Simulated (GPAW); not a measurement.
**Near-edge structure at the Ni K edge of ZnNi (Pm-3m)**

What does one-electron theory with a core hole give for the Ni K edge of ZnNi (Pm-3m)?

Method: X-ray absorption from dipole matrix elements to empty bands, plane-wave PAW LDA, in GPAW 26.7.0.

The database entry behind the starting cell is an old determination (1936), so it need not match the best structure at ambient conditions.

## 1. The structure

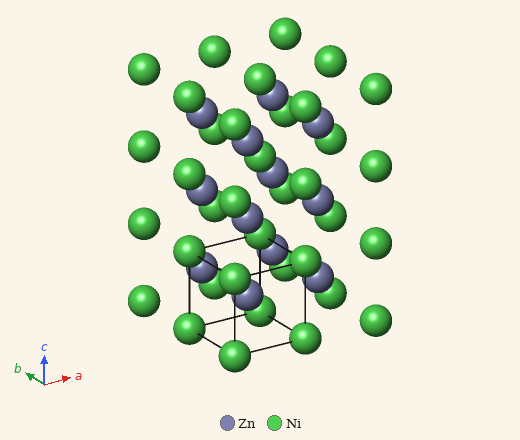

Start, viewed from a free direction; zinc blue, nickel green. 2×2×3 cells are drawn. Some periodic images of atoms are drawn too.

Coordinates:

```xyz
2
Lattice="2.9083 0.0000 0.0000 0.0000 2.9083 0.0000 0.0000 0.0000 2.9083" Properties=species:S:1:pos:R:3 pbc="T T T"
Zn    1.4542    1.4542    1.4542
Ni    0.0000    0.0000    0.0000
```

## 2. Ground state of the crystal

The ground state comes first: it tells whether the system has a gap, which decides how the excited electron is treated.

Contents of scf.py:

```python
import numpy as np
from ase import Atoms
from ase.parallel import parprint, paropen
from gpaw import GPAW, PW, FermiDirac, Mixer, MixerDif, setup_paths
from gpaw.test import gen
setup_paths.insert(0, '.')
gen('Ni', name='nch1s', xcname='LDA', corehole=(1, 0, 0), write_xml=True)
from gpaw.mpi import world
world.barrier()

atoms = Atoms('ZnNi',
    cell=[[2.9083, 0, 0],
     [0, 2.9083, 0],
     [0, 0, 2.9083]],
    scaled_positions=[[0.5, 0.5, 0.5],
     [0, 0, 0]],
    magmoms=[0.0, 2.0],
    pbc=True)
atoms.calc = calc = GPAW(legacy_gpaw=True, mode=PW(430, force_complex_dtype=True), xc='LDA', setups={1: 'nch1s'},
    kpts={'size': (9, 9, 9), 'gamma': True}, occupations=FermiDirac(0.05),
    charge=0, mixer=MixerDif(0.05, 8, 50), maxiter=150,
    convergence={'density': 0.0001, 'eigenstates': 1e-6}, txt='scf.txt')
energy = atoms.get_potential_energy() + calc.get_reference_energy()
ef = calc.get_fermi_level()
out = dict(energy=energy, fermi=ef, forces=atoms.get_forces().tolist(), magmoms=atoms.get_magnetic_moments().tolist())
parprint(f'all-electron energy {energy:.4f} eV, Fermi level {ef:.4f} eV')
ev = np.array([[calc.get_eigenvalues(k, s) for k in range(len(calc.get_ibz_k_points()))] for s in range(calc.get_number_of_spins())])
out['homo'], out['lumo'], out['counts'] = ev[ev < ef].max(), ev[ev > ef].min(), sorted(set((ev < ef).sum((0, 2)).tolist()))
out['filled'] = (ev[:, 0] < ef).sum(1).tolist()
import json
with paropen('out.json', 'w') as f:
    json.dump(out, f)
```

Started as:

```sh
OMP_NUM_THREADS=1 mpirun -n 4 gpaw python scf.py
```

Numbers of over 12 decimals in the logs are rounded to 6 here.

The program printed:

```text
Input parameters:
  convergence: {density: 0.0001,
                eigenstates: 1e-06}
  kpts: {gamma: True,
         size: (9, 9, 9)}
  maxiter: 150
  mixer: {backend: pulay,
          beta: 0.05,
          method: difference,
          nmaxold: 8,
          weight: 50}
  mode: {ecut: 430.0,
         force_complex_dtype: True,
         name: pw}
  occupations: {fixmagmom: False,
                name: fermi-dirac,
                width: 0.05}
  setups: {1: nch1s}

Initialize ...

[... PAW data sets ...]

Reference energy: -90088.497574  # eV

Spin-polarized calculation.
Initial magnetic moment: 2.000000

[... convergence settings ...]
Symmetries present (total): 48
  [... symmetry matrices ...]

729 k-points: 9 x 9 x 9 Monkhorst-Pack grid
35 k-points in the irreducible part of the Brillouin zone
       k-points in crystal coordinates                weights
   0:     0.00000000    0.00000000    0.00000000          1/729
   1:     0.11111111    0.00000000    0.00000000          6/729
   2:     0.11111111    0.11111111    0.00000000         12/729
   3:     0.11111111    0.11111111    0.11111111          8/729
   4:     0.22222222    0.00000000    0.00000000          6/729
   5:     0.22222222    0.11111111    0.00000000         24/729
   6:     0.22222222    0.11111111    0.11111111         24/729
   7:     0.22222222    0.22222222    0.00000000         12/729
   8:     0.22222222    0.22222222    0.11111111         24/729
   9:     0.22222222    0.22222222    0.22222222          8/729
          ...
  34:     0.44444444    0.44444444    0.44444444          8/729

Wave functions: Plane wave expansion
  Cutoff energy: 430.000 eV
  Number of coefficients (min, max): 478, 513
  Pulay-stress correction: 0.000000 eV/Ang^3 (de/decut=0.000000)
  Using FFTW library
  Wavefunction extrapolation:
    Improved wavefunction reuse through dual PAW basis

Occupation numbers: Fermi-Dirac:
  width: 0.0500  # eV

Eigensolver
   Davidson(niter=2)

Densities:
  Coarse grid: 14*14*14 grid
  Fine grid: 28*28*28 grid
  Total Charge: 0.000000

Density mixing:
  Method: difference
  Backend: pulay
  Linear mixing parameter: 0.05
  old densities: 8
  Width of damping distribution: 1.1
  Damping of long wavelength oscillations: 50

[... Hamiltonian set-up ...]
Number of atoms: 2
Number of atomic orbitals: 21
Number of bands in calculation: 21
Number of valence electrons: 28
Bands to converge: occupied

... initialized

Initializing position-dependent things.

Density initialized from atomic densities
Creating initial wave functions:
  21 bands from LCAO basis set

Positions:
   0 Zn     1.454150    1.454150    1.454150    ( 0.0000,  0.0000,  0.0000)
   1 Ni     0.000000    0.000000    0.000000    ( 0.0000,  0.0000,  2.0000)

Unit cell:
           periodic     x           y           z      points  spacing
  1. axis:    yes    2.908300    0.000000    0.000000    14     0.2077
  2. axis:    yes    0.000000    2.908300    0.000000    14     0.2077
  3. axis:    yes    0.000000    0.000000    2.908300    14     0.2077

  Lengths:   2.908300   2.908300   2.908300
  Angles:   90.000000  90.000000  90.000000

Effective grid spacing dv^(1/3) = 0.2077

iter:   1   -11.393927                   +2.0012
iter:   2   -11.338657   -0.72  -1.61    +0.8181
iter:   3   -10.855944   -1.23  -1.74    +0.2345
iter:   4   -10.878662   -2.19  -1.71    +0.2004
iter:   5   -10.943838   -1.48  -1.92    +0.1605
iter:   6   -10.855704   -2.62  -2.44    +0.1455
iter:   7   -10.808777   -2.02  -2.04    +0.1250
iter:   8   -10.810870   -3.78  -2.56    +0.1081
iter:   9   -10.816816c  -3.77  -2.51    +0.0926
iter:  10   -10.796771   -2.79  -2.65    +0.0970
iter:  11   -10.796700   -4.54  -3.58    +0.1044
iter:  12   -10.796899c  -5.10  -3.69    +0.0563
iter:  13   -10.797302c  -4.63  -3.61    +0.0247
iter:  14   -10.796914c  -4.86  -3.50    -0.0094
iter:  15   -10.796890c  -5.73  -3.74    -0.0098
iter:  16   -10.796891c  -7.49c -4.31c   -0.0087

Converged after 16 iterations.

Dipole moment: (0.000000, 0.000000, -0.000000) |e|*Ang

Total magnetic moment: (0.000000, 0.000000, -0.008734)
Local magnetic moments:
   0 Zn ( 0.000000,  0.000000,  0.000080)
   1 Ni ( 0.000000,  0.000000, -0.009008)

Energy contributions relative to reference atoms: (reference = -90088.497574)

Kinetic:         +1.492015
Potential:       +1.990539
External:        +0.000000
XC:             -14.336452
Entropy (-ST):   -0.012486
Local:           +0.063250
SIC:             +0.000000
--------------------------
Free energy:    -10.803134
Extrapolated:   -10.796891

Spin contamination: 0.000361 electrons
Showing only first 2 kpts
                      Up                     Down
 Kpt  Band  Eigenvalues  Occupancy  Eigenvalues  Occupancy
  0    12      6.40151    1.00000      6.39482    1.00000
  0    13      6.40151    1.00000      6.39482    1.00000
  0    14     14.28700    0.00000     14.28638    0.00000
  0    15     14.28700    0.00000     14.28638    0.00000

  1    12      6.29526    1.00000      6.28867    1.00000
  1    13      6.39294    1.00000      6.38625    1.00000
  1    14     12.61139    0.00000     12.60998    0.00000
  1    15     14.66759    0.00000     14.66687    0.00000

Fermi level: 7.28933

No gap
No difference between direct/indirect transitions

Forces in eV/Ang:
  0 Zn    0.00000    0.00000    0.00000
  1 Ni    0.00000    0.00000    0.00000
Scalar-relativistic atomic LDA calculation for Ni (Nickel, Z=28)
Core hole in 1s state (1s occupation: 2.0)
600 radial gridpoints.
|------------------------------------------------|
|------------------------------------------------|
[... the atom generator's iteration count ...]

Energy contributions:
-------------------------
Kinetic:    +1537.751258
XC:           -60.699976
Potential:  -2994.820198
-------------------------
Total:      -1517.768916

state      eigenvalue         ekin         rmax
-----------------------------------------------
1s^2.0 :  -301.035028   388.934024        0.035
2s^2.0 :   -35.997604    72.392377        0.205
2p^6.0 :   -31.023259    70.728959        0.165
3s^2.0 :    -4.059448    15.962886        0.640
3p^6.0 :    -2.618967    14.035345        0.646
3d^8.0 :    -0.335915     8.991402        0.627
4s^2.0 :    -0.215280     1.327822        2.220
4p^0.0 :    -0.049170     0.563687        3.144
-----------------------------------------------
(units: Bohr and Hartree)

Generating PAW setup
Kinetic energy of the core from tauc = 1391.507298035217
Cutoffs:
rc(s)=2.200
rc(p)=2.280
rc(d)=2.150
rc(vbar)=2.220
rc(comp)=2.180
rc(nct)=2.280

Kinetic energy of the core states: 1378.952329
Charge: 0.0
Core electrons: 12.0
Valence electrons: 16.0
Pseudo-core charge: 0.043714
Shape function alpha=2.104
Pseudo-electron charge 4.284307
state    eigenvalue         norm
--------------------------------
4s(2) :    -0.215280     1.060160
*s    :     0.784720
3p(6) :    -2.618967     0.052480
4p(0) :    -0.049170     1.003908
3d(8) :    -0.335915     0.225674
*d    :     0.664085
--------------------------------

Diagonalizing with gridspacing h=0.050

state   all-electron     PAW
-------------------------------
4s:      -0.215280    -0.215531
3p:      -2.618967    -2.619713
3d:      -0.335915    -0.336667
*f:                    0.071842
-------------------------------
all-electron energy -90099.2945 eV, Fermi level 7.2893 eV
```

Wall time 8.4 s (4 MPI ranks of AMD EPYC 7R13 (Zen 3), shared host); peak memory 0.19 GiB; 30 s of CPU time.

The mesh shows no gap, so the system is treated as a metal and the core electron is put at the Fermi level (neutral cell).

## 3. Spectrum without a core hole, Ni atom 2

This cheap baseline ignores the attraction of the hole: it shows the absorber's empty states as they are in the ground state. The data set with a hole of occupation 0 only carries the core orbital.

The absorber has 8 Zn at 2.52 Å and 6 Ni at 2.91 Å (cube and octahedron, as in bcc, site symmetry m-3m).

Contents of xas.py:

```python
import numpy as np
from ase import Atoms
from ase.parallel import parprint, paropen
from gpaw import GPAW, PW, FermiDirac, Mixer, MixerDif, setup_paths
from gpaw.test import gen
setup_paths.insert(0, '.')
gen('Ni', name='nch1s', xcname='LDA', corehole=(1, 0, 0), write_xml=True)
from gpaw.mpi import world
world.barrier()

atoms = Atoms('ZnNi',
    cell=[[2.9083, 0, 0],
     [0, 2.9083, 0],
     [0, 0, 2.9083]],
    scaled_positions=[[0.5, 0.5, 0.5],
     [0, 0, 0]],
    magmoms=[0.0, 2.0],
    pbc=True)
atoms.calc = calc = GPAW(legacy_gpaw=True, mode=PW(430, force_complex_dtype=True), xc='LDA', setups={1: 'nch1s'},
    kpts={'size': (12, 12, 12), 'gamma': True}, occupations=FermiDirac(0.1),
    charge=0, mixer=MixerDif(0.05, 8, 50), maxiter=150,
    convergence={'density': 0.0001, 'eigenstates': 1e-6}, txt='scf.txt')
energy = atoms.get_potential_energy() + calc.get_reference_energy()
ef = calc.get_fermi_level()
out = dict(energy=energy, fermi=ef, forces=atoms.get_forces().tolist(), magmoms=atoms.get_magnetic_moments().tolist())
parprint(f'all-electron energy {energy:.4f} eV, Fermi level {ef:.4f} eV')
ev = np.array([[calc.get_eigenvalues(k, s) for k in range(len(calc.get_ibz_k_points()))] for s in range(calc.get_number_of_spins())])
out['homo'], out['lumo'], out['counts'] = ev[ev < ef].max(), ev[ev > ef].min(), sorted(set((ev < ef).sum((0, 2)).tolist()))
out['filled'] = (ev[:, 0] < ef).sum(1).tolist()

from ase.units import Ha
from gpaw.xas import dipole_matrix_elements
nb = int(calc.get_number_of_electrons() / 2) + 23
top = nb
nscf = calc.fixed_density(kpts={'size': (9, 9, 9), 'gamma': True},
    convergence={'eigenstates': 1.0}, txt='nscf.txt')
nscf.diagonalize_full_hamiltonian(nbands=nb)
cell = atoms.cell.array
ops = [cell.T @ U.T @ np.linalg.inv(cell.T) for U in nscf.wfs.kd.symmetry.op_scc]
E = np.arange(-25, 34, 0.1)
fwhm = np.interp(E, [4, 25], [1.44, 3.5])
Y, X, zero, highest = 0, 0, 1e9, 1e9
for spin in range(nscf.get_number_of_spins()):
    wfs = nscf.wfs
    mine = wfs.bd.get_slice()  # this rank's bands
    A = dipole_matrix_elements(wfs.setups[1])
    eps = np.zeros((wfs.kd.nibzkpts, nb))
    d = np.zeros((3, A.shape[1], wfs.kd.nibzkpts, nb), complex)
    for kpt in wfs.kpt_u:
        if kpt.s == spin and 1 in kpt.P_ani:
            eps[kpt.k, mine] = kpt.eps_n * Ha
            d[:, :, kpt.k, mine] = (kpt.weight * wfs.nspins / 2) ** 0.5 * np.inner(A, kpt.P_ani[1])
    world.sum(eps)
    world.sum(d)
    T = np.einsum('amkn,bmkn->abkn', d, d.conj()).real
    T = sum(np.einsum('ai,ijkn,bj->abkn', R, T, R) for R in ops) / len(ops)
    empty = eps > ef
    zero, highest = min(zero, eps[empty].min()), min(highest, eps[:, top - 1].min())
    lines = [(eps, T, empty)] if spin == 0 else lines + [(eps, T, empty)]
for eps, T, empty in lines:
    f = np.einsum('aakn->akn', T).reshape(3, -1)
    x = eps.ravel() - zero
    w = np.interp(x, E, fwhm) / 2.35482
    g = np.exp(-0.5 * ((E[:, None] - x) / w) ** 2) / (w * (2 * np.pi) ** 0.5)
    Y = Y + (f * empty.ravel()) @ g.T
    X = X + (f * ~empty.ravel()) @ g.T
out.update(E=E.round(2).tolist(), xas=Y.tolist(), xes=X.tolist(), zero=zero, valid=highest - zero, nk=len(eps), nb=nb)
for i in range(0, len(E), 10):
    parprint(f'{E[i]:7.2f}', *(f'{v:10.3e}' for v in Y[:, i]))
import json
with paropen('out.json', 'w') as f:
    json.dump(out, f)
```

Started as:

```sh
OMP_NUM_THREADS=1 mpirun -n 4 gpaw python xas.py
```

The program printed:

```text
Input parameters:
  convergence: {density: 0.0001,
                eigenstates: 1e-06}
  kpts: {gamma: True,
         size: (12, 12, 12)}
  maxiter: 150
  mixer: {backend: pulay,
          beta: 0.05,
          method: difference,
          nmaxold: 8,
          weight: 50}
  mode: {ecut: 430.0,
         force_complex_dtype: True,
         name: pw}
  occupations: {fixmagmom: False,
                name: fermi-dirac,
[...]
4s:      -0.215280    -0.215531
3p:      -2.618967    -2.619713
3d:      -0.335915    -0.336667
*f:                    0.071842
-------------------------------
all-electron energy -90099.3034 eV, Fermi level 7.3028 eV
 -25.00 4.274e-254 4.274e-254 4.274e-254
 -24.00 2.398e-244 2.398e-244 2.398e-244
 -23.00 8.597e-235 8.597e-235 8.597e-235
 -22.00 1.971e-225 1.971e-225 1.971e-225
[...]
32.00  3.732e-07  3.732e-07  3.732e-07
  33.00  4.007e-07  4.007e-07  4.007e-07
[key lines of the parts left out:]
Converged after 14 iterations.
Dipole moment: (0.000000, 0.000000, -0.000000) |e|*Ang
Free energy:    -10.822829
Fermi level: 7.30283
```

Run time: 14 s. Hardware: 4 MPI ranks; peak memory 0.24 GiB; 56 s of CPU time.

The Ni K spectrum, Ni atom 2, no core hole (energy from the lowest empty level; intensity scaled to a mean of 1 over the first 20 eV):

| E (eV) | intensity |
| --- | --- |
| -2.0 | 0.00 |
| -0.5 | 0.13 |
| 1.0 | 0.56 |
| 2.5 | 0.44 |
| 4.0 | 0.49 |
| 5.5 | 0.78 |
| 7.0 | 0.90 |
| 8.5 | 0.97 |
| 10.0 | 0.95 |
| 11.5 | 1.03 |
| 13.0 | 1.06 |
| 14.5 | 1.36 |
| 16.0 | 1.65 |
| 17.5 | 1.67 |
| 19.0 | 1.27 |
| 20.5 | 0.97 |
| 22.0 | 0.76 |
| 23.5 | 0.84 |
| 25.0 | 0.96 |
| 26.5 | 0.99 |
| 28.0 | 0.97 |
| 29.5 | 0.99 |
| 31.0 | 1.00 |

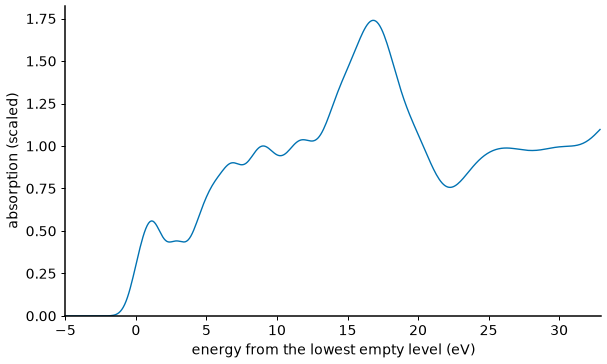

The Ni K edge, Ni atom 2, no core hole: main maxima at 1.1, 9.0 and 16.8 eV.

Main maxima below 30 eV (height): 1.1 eV (0.56), 9.0 eV (1.00) and 16.8 eV (1.74). A K edge sees empty p states, which here mix into the lowest empty bands, so that weight starts at the zero.

The same matrix elements for filled bands give the Ni K emission of Ni atom 2 (ground-state approximation; energy from the lowest empty level, largest value 1):

| E (eV) | emission |
| --- | --- |
| -24.0 | 0.00 |
| -22.5 | 0.00 |
| -21.0 | 0.00 |
| -19.5 | 0.00 |
| -18.0 | 0.00 |
| -16.5 | 0.00 |
| -15.0 | 0.00 |
| -13.5 | 0.00 |
| -12.0 | 0.00 |
| -10.5 | 0.00 |
| -9.0 | 0.12 |
| -7.5 | 0.70 |
| -6.0 | 0.43 |
| -4.5 | 0.61 |
| -3.0 | 0.79 |
| -1.5 | 0.85 |
| 0.0 | 0.28 |
| 1.5 | 0.00 |
| 3.0 | 0.00 |

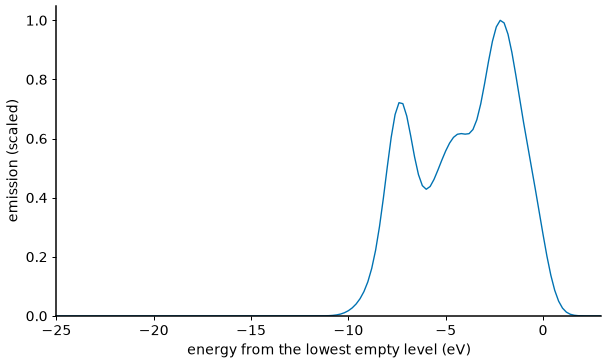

X-ray emission from the filled bands.

Emission maxima: -7.4 eV (0.72) and -2.2 eV (1.00).

## 4. Reference energy of the supercell

The photon energy needs a difference of total energies, so the cell and mesh of the coming hole run are first run without a hole.

Edit scf.py of step 2 so:

```diff
@@ -10,12 +10,26 @@
 
-atoms = Atoms('ZnNi',
-    cell=[[2.9083, 0, 0],
-     [0, 2.9083, 0],
-     [0, 0, 2.9083]],
-    scaled_positions=[[0.5, 0.5, 0.5],
-     [0, 0, 0]],
-    magmoms=[0.0, 2.0],
+atoms = Atoms('Zn8Ni8',
+    cell=[[5.8166, 0, 0],
+     [0, 5.8166, 0],
+     [0, 0, 5.8166]],
+    scaled_positions=[[0.25, 0.25, 0.25],
+     [0.25, 0.25, 0.75],
+     [0.25, 0.75, 0.25],
+     [0.75, 0.25, 0.25],
+     [0.25, 0.75, 0.75],
+     [0.75, 0.25, 0.75],
+     [0.75, 0.75, 0.25],
+     [0.75, 0.75, 0.75],
+     [0, 0, 0],
+     [0, 0, 0.5],
+     [0, 0.5, 0],
+     [0.5, 0, 0],
+     [0, 0.5, 0.5],
+     [0.5, 0, 0.5],
+     [0.5, 0.5, 0],
+     [0.5, 0.5, 0.5]],
+    magmoms=[0.0, 0.0, 0.0, 0.0, 0.0, 0.0, 0.0, 0.0, 2.0, 2.0, 2.0, 2.0, 2.0, 2.0, 2.0, 2.0],
     pbc=True)
-atoms.calc = calc = GPAW(legacy_gpaw=True, mode=PW(430, force_complex_dtype=True), xc='LDA', setups={1: 'nch1s'},
-    kpts={'size': (9, 9, 9), 'gamma': True}, occupations=FermiDirac(0.05),
+atoms.calc = calc = GPAW(legacy_gpaw=True, mode=PW(430, force_complex_dtype=True), xc='LDA', setups={8: 'nch1s'},
+    kpts={'size': (4, 4, 4), 'gamma': True}, occupations=FermiDirac(0.1),
     charge=0, mixer=MixerDif(0.05, 8, 50), maxiter=150,
```

Started as:

```sh
OMP_NUM_THREADS=1 mpirun -n 4 gpaw python scf.py
```

The program printed:

```text
Input parameters:
  convergence: {density: 0.0001,
                eigenstates: 1e-06}
  kpts: {gamma: True,
         size: (4, 4, 4)}
  maxiter: 150
  mixer: {backend: pulay,
          beta: 0.05,
          method: difference,
          nmaxold: 8,
          weight: 50}
  mode: {ecut: 430.0,
         force_complex_dtype: True,
         name: pw}
  occupations: {fixmagmom: False,
                name: fermi-dirac,
[...]
*s    :     0.784720
3p(6) :    -2.618967     0.052480
4p(0) :    -0.049170     1.003908
3d(8) :    -0.335915     0.225674
*d    :     0.664085
--------------------------------

Diagonalizing with gridspacing h=0.050

state   all-electron     PAW
-------------------------------
4s:      -0.215280    -0.215531
3p:      -2.618967    -2.619713
3d:      -0.335915    -0.336667
*f:                    0.071842
-------------------------------
all-electron energy -720794.4326 eV, Fermi level 7.2464 eV
[key lines of the parts left out:]
Converged after 17 iterations.
Dipole moment: (-0.000000, -0.000000, 0.000000) |e|*Ang
Free energy:    -86.598528
Fermi level: 7.24643
```

Wall time 89 s (4 MPI ranks); peak memory 0.39 GiB.

Reference energy: -720794.433 eV with the cores included.

(Part 1 of 2 ends here.)

[Banner, clock and machine lines of the logs are left out without a mark of their own.]

[Logs are printed without paths, hosts, clocks, repeated set-up lines and the standing remarks that a program may print on its own settings, such as how far it seeks lower states.]

[Hosts, paths, dates, database ids (printed as entryN), source tags and the programs' standing remarks are cut or masked in the printed files.]

[Lists of maxima count a maximum above −3 eV only where it reaches 4 % of the highest in the window and stands out from its surroundings by 2 % of it (1.5 % where it reaches 55 %); shoulders and weaker maxima are passed over, and of the rest the first, up to two pre-edge ones and the few strongest are named.]
